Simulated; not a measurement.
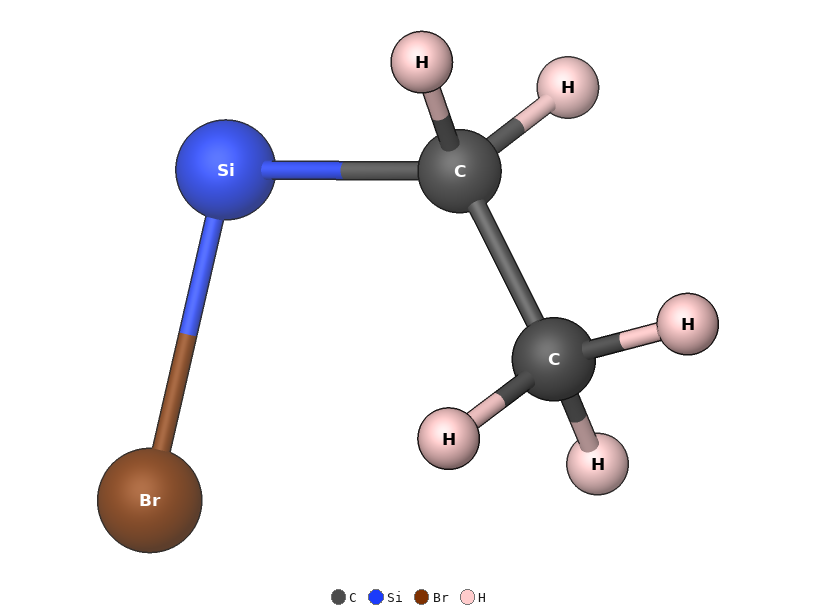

The picture shows the input geometry.

Input:

```yaml
crystal:
  periodic: [false, false, false]
  atoms:
    - {symbol: C, position_ang: [0.085148, 0.945053, -0.004187]}
    - {symbol: C, position_ang: [-0.334398, -0.397674, 0.566231]}
    - {symbol: Si, position_ang: [0.006286, -2.061614, -0.269122]}
    - {symbol: Br, position_ang: [1.086338, -1.428747, -2.153577]}
    - {symbol: H, position_ang: [-0.360495, 1.113697, -0.986263]}
    - {symbol: H, position_ang: [-0.215826, 1.769383, 0.647656]}
    - {symbol: H, position_ang: [1.167645, 0.998142, -0.134467]}
    - {symbol: H, position_ang: [0.077748, -0.548463, 1.578762]}
    - {symbol: H, position_ang: [-1.424047, -0.436077, 0.737866]}
basis:
  gaussian: {orbitals: "6-31G*"}
hamiltonian: {xc: {name: PBE}, dispersion: d3bjatm}
md: {timestep: 0.5 fs, n_steps: 50, ensemble: nve, temperature: 300, initial_velocities: maxwell_boltzmann, seed: 517}
```

Command:

```sh
dft run in.yaml --threads 4 --pin off --events-out ev --progress --plain --max-ram 10444MiB
```

Result (its end):

```
mean field -80053.32559690 eV, -2941.9054535931 hartree, gradient 3.3e-5 eV, S^2 0.000000; 1 other end points of the search recorded, 0 dependent functions left out
the calculation of the forces begins
reference -80053.32562483 eV, -2941.9054546195 hartree; 33, 33 occupied and 61, 61 virtual orbitals, 1110 factors
md step    50: t =    25.00 fs  T =   195.5 K  F+E_penalty+E_count = -80053.55329522 eV  E_kin = 0.176911 eV  conserved = -80053.37638416 eV  (30 SCF iters)
Total energy: -80053.55332314 eV, -2941.9138223782 hartree
Atom 0 at     0.080447     0.933735    -0.048949 Å, force    -0.053302    -0.800665    -1.163962 eV/Å
Atom 1 at    -0.322906    -0.414900     0.624783 Å, force     1.055786     1.027264     0.122896 eV/Å
Atom 2 at    -0.011744    -2.064649    -0.284761 Å, force    -0.203167    -0.464154     0.399048 eV/Å
Atom 3 at     1.090976    -1.422801    -2.148496 Å, force     0.202262     0.102234    -0.345969 eV/Å
Atom 4 at    -0.542674     1.082149    -1.000552 Å, force     0.844179    -0.174344     0.933079 eV/Å
Atom 5 at    -0.067393     1.827236     0.558048 Å, force    -0.112740     0.174758     0.474173 eV/Å
Atom 6 at     1.165021     0.875190    -0.335411 Å, force    -0.675366     0.251690     0.014455 eV/Å
Atom 7 at     0.130809    -0.515025     1.658854 Å, force    -0.110382    -0.029182    -0.613177 eV/Å
Atom 8 at    -1.386945    -0.419553     0.831262 Å, force    -0.947270    -0.087602     0.179457 eV/Å
Dipole moment:    -0.164259     0.245519     0.340402 e Å
```

The run converged.

The run behind this (9 atoms in its input) took 24 s on 4 threads of Intel Xeon 6975P-C. The host was shared with other jobs. The program was a development build.
